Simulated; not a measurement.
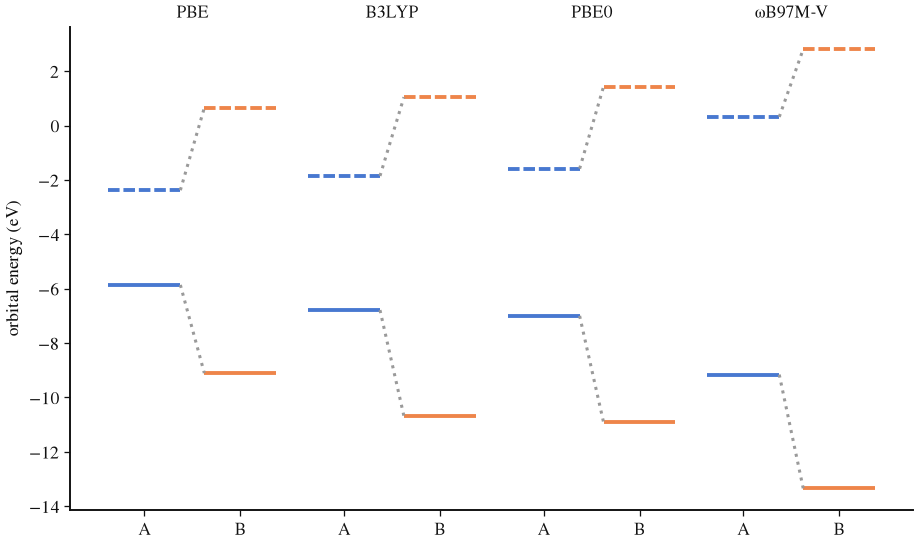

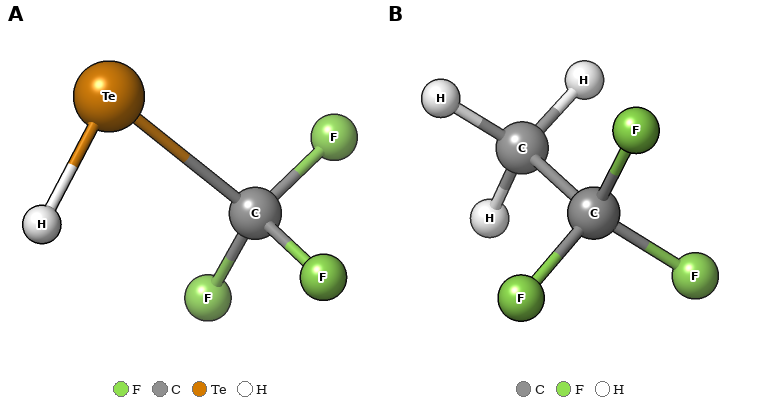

One change: A, CHF₃Te (SMILES FC(F)(F)[TeH]), becomes B, C₂H₃F₃ (SMILES CC(F)(F)F). TeH on C is replaced by CH₃. HOMO (solid) and LUMO (dashed) computed in def2-TZVPP at PBE0-D4/def2-TZVP geometries, both minima by their frequencies, gas phase. Empty levels above zero depend strongly on the basis.

Q: What does the change do to HOMO and LUMO?

A: PBE: the HOMO falls by 3.24 eV, the LUMO rises by 3.03 eV, and the separation goes from 3.48 to 9.75 eV. B3LYP: the HOMO falls by 3.90 eV, the LUMO rises by 2.90 eV, and the separation goes from 4.93 to 11.73 eV. PBE0: the HOMO falls by 3.92 eV, the LUMO rises by 3.02 eV, and the separation goes from 5.41 to 12.35 eV. ωB97M-V: the HOMO falls by 4.18 eV, the LUMO rises by 2.49 eV, and the separation goes from 9.48 to 16.15 eV.

Q: Do the functionals agree on the effect?

A: They agree on the direction for both levels; the HOMO shift lies between −4.18 and −3.24 eV and the LUMO shift between 2.49 and 3.03 eV, while the separations themselves differ by up to 6.4 eV between functionals.

Known limits of this run: core potentials past krypton; spin-orbit coupling is left out, and with Te it can shift these values.
